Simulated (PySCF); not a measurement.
## A study: BeMe(NMe2) (C3H9BeN)

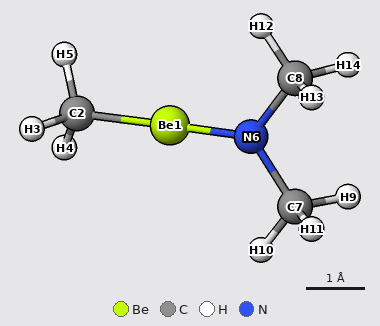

The molecule, with its atoms numbered as below. No frequency check shows the geometry to be a minimum.

Geometry (Å), atoms numbered from 1:

```
Be1      0.9738    0.0083   -0.0046
C2       2.7070   -0.0005   -0.0009
H3       3.1642   -0.0134   -0.9885
H4       3.1402   -0.8613    0.5057
H5       3.1400    0.8613    0.5049
N6      -0.5396   -0.0005   -0.0017
C7      -1.3601   -1.1878    0.0011
C8      -1.3604    1.1863    0.0001
H9      -2.0013   -1.2210    0.8920
H10     -0.7274   -2.0716   -0.0040
H11     -2.0113   -1.2181   -0.8826
H12     -0.7278    2.0703   -0.0058
H13     -2.0116    1.2157   -0.8837
H14     -2.0016    1.2202    0.8910
```

## 1. Bonding charge

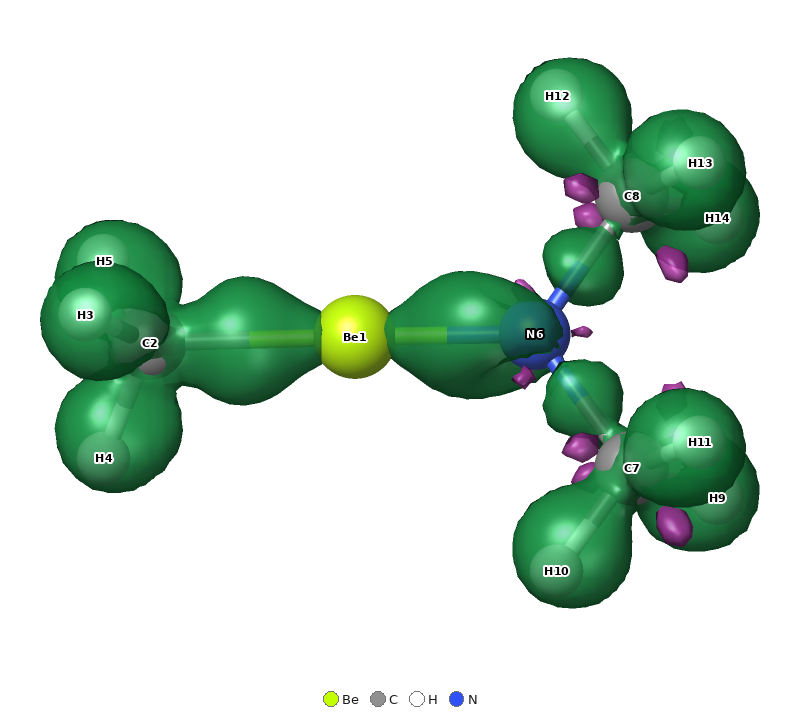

Deformation density (molecule less spherical, spin-averaged free atoms at the same positions), surfaces at ±0.12 e/Å³; green: gain, purple: loss.

Level of theory: PBE/def2-TZVP (PySCF), at a geometry from GFN2-xTB.

Describe the bonding that the map shows.

Answer. C7–H10 and C8–H12: +0.70 e/Å³ at the bond critical point (bond length 1.09 Å, Mayer order 1.0). C8–H13 and C7–H11: +0.68 e/Å³ at the bond critical point (bond length 1.10 Å, Mayer order 0.9). C7–H9 and C8–H14: +0.68 e/Å³ at the bond critical point (bond length 1.10 Å, Mayer order 0.9). C2–H3: +0.61 e/Å³ at the bond critical point (bond length 1.09 Å, Mayer order 0.9). C2–H4 and C2–H5: +0.61 e/Å³ at the bond critical point (bond length 1.09 Å, Mayer order 0.9). N6–C8 and N6–C7: +0.34 e/Å³ at the bond critical point (bond length 1.44 Å, Mayer order 1.0). Be1–N6: +0.27 e/Å³ at the bond critical point (bond length 1.51 Å, Mayer order 1.4). Be1–C2: +0.24 e/Å³ at the bond critical point (bond length 1.73 Å, Mayer order 1.0). In all, 2.9 electrons gather in the regions of gain relative to the promolecule.

## 2. Bond critical points

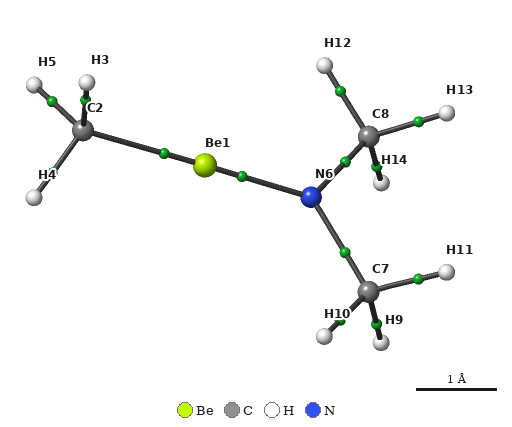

Molecular graph of the electron density (QTAIM): bond paths, bond critical points (green), ring points (magenta, if any); weak paths are dashed.

How many critical points of each kind are there, and does the count close?

Answer. 14 nuclei, 13 bond, 0 ring and 0 cage critical points: 14 − 13 + 0 − 0 = 1, as the Poincaré–Hopf relation requires.

Give the properties at the bond critical points.

Answer.
| bond | length (Å) | ρ (a.u.) | ∇²ρ (a.u.) | ε | H (a.u.) |
| --- | --- | --- | --- | --- | --- |
| C7–H10 (2 alike) | 1.087 | 0.281 | −0.96 | 0.03 | −0.283 |
| C8–H13 (2 alike) | 1.098 | 0.274 | −0.92 | 0.03 | −0.270 |
| C7–H9 (2 alike) | 1.098 | 0.274 | −0.92 | 0.03 | −0.270 |
| N6–C8 (2 alike) | 1.443 | 0.274 | −0.68 | 0.05 | −0.289 |
| C2–H3 | 1.088 | 0.269 | −0.86 | 0.02 | −0.266 |
| C2–H4 (2 alike) | 1.089 | 0.268 | −0.86 | 0.03 | −0.265 |
| Be1–N6 | 1.513 | 0.120 | +0.77 | 0.21 | −0.015 |
| Be1–C2 | 1.733 | 0.090 | +0.26 | 0.05 | −0.030 |

What kind of interaction is C8–H13?

Answer. Shared-shell (covalent): ρ = 0.274, ∇²ρ = −0.92, H = −0.270 a.u.

## 3. Electrostatic potential

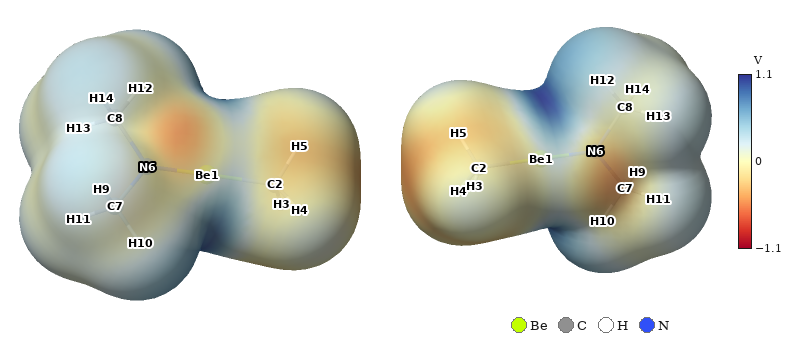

Electrostatic potential on the surface of electron density 0.001 a.u. (back view left, front view right).

Where are the extremes of the potential on the surface?

Answer. Highest: 1.01 V, 1.6 Å from H12. Further maxima include 0.33 V, 1.4 Å from H11, and at like points elsewhere. Lowest: −0.50 V, over N6, off the plane of its three bonds (2.0 Å). Further minima include −0.30 V, near H4 (1.72 Å) and H5 (1.79 Å), over C2 (2.0 Å); 0.06 V, near H9 (1.60 Å) and H11 (1.80 Å), over C7 (2.1 Å). The surface is sampled at points, so like sites can differ by a few per cent and only the strongest of them is named.

## 4. Excited states

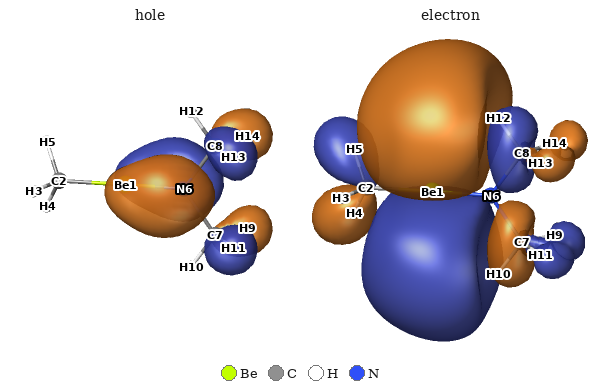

Leading natural transition orbital pair of S₁ (TDA singlet states); the surfaces enclose about 85 % of each orbital's density.

Level of theory: CAM-B3LYP/def2-SVPD (PySCF), at a geometry from GFN2-xTB.

Characterise the state.

Answer. 5.21 eV (238 nm), f = 0.000 (dark), ligand-to-metal charge transfer; the leading pair carries 100 %; hole on N6 (56 %), Be1 (13 %) and C7 and C8 (7 % each), electron on Be1 (51 %), H10 and H12 (7 % each) and C2 (7 %); their centroids lie 1.4 Å apart. In canonical orbitals it is mainly HOMO → LUMO+1 (47 %). The HOMO–LUMO gap is 8.45 eV.

The PySCF runs shown took 32 s and 14 min on 1 thread of Arm Neoverse V2, on a shared host.
